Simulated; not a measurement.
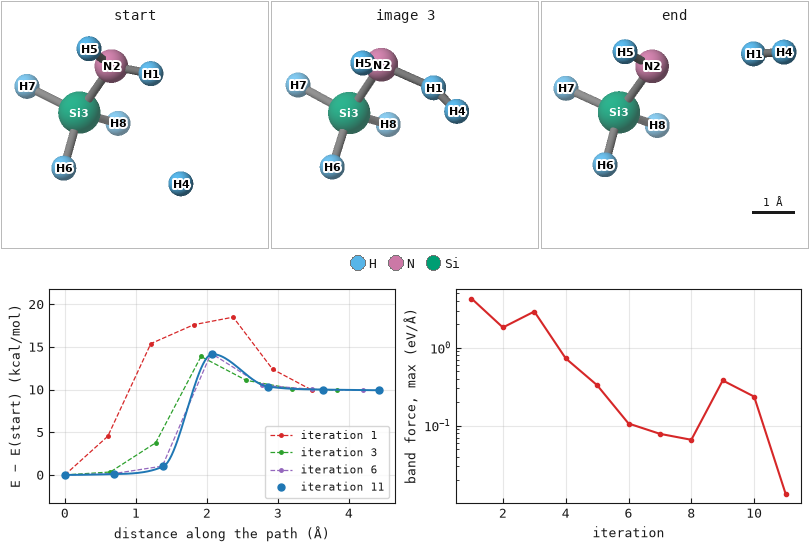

A search for the minimum-energy path of SiNH6 (multiplicity 2), made up at the start of SiNH5 and H by the nudged elastic band. Images are numbered from 0 (start) to 6 (end). The plot follows the band through its iterations. The picture is a ball-and-stick view, seen from a free direction.

Computed with an electronic-structure code, UKS PBE0-D4/def2-SVP. Set-up: 5 movable images; climbing image; force threshold 0.05 eV/Å; iteration limit 60; starting path through a guess of the saddle point.

Question: Judge this run.

Answer: The result is final at these settings. The band converged in 11 iterations. The largest component of the band force went from 4.3 to 0.013 eV/Å. The climbing image converged on the top of the path. Its vibrational analysis gives one imaginary mode (898i cm⁻¹), as a transition state must have. The first iteration put the highest image at 18.5 kcal/mol. Forward barrier 14.2 kcal/mol, backward barrier 4.2 kcal/mol, with image 3 at the top; the reaction energy is +9.9 kcal/mol.

Limits of the set-up: the start holds two separate molecules, 2.8 Å apart at their closest, whose relative position is a soft coordinate.

Cost: 46 s on 2 threads of AMD EPYC 9R14 (Zen 4), on a shared host, peak memory 0.15 GiB.
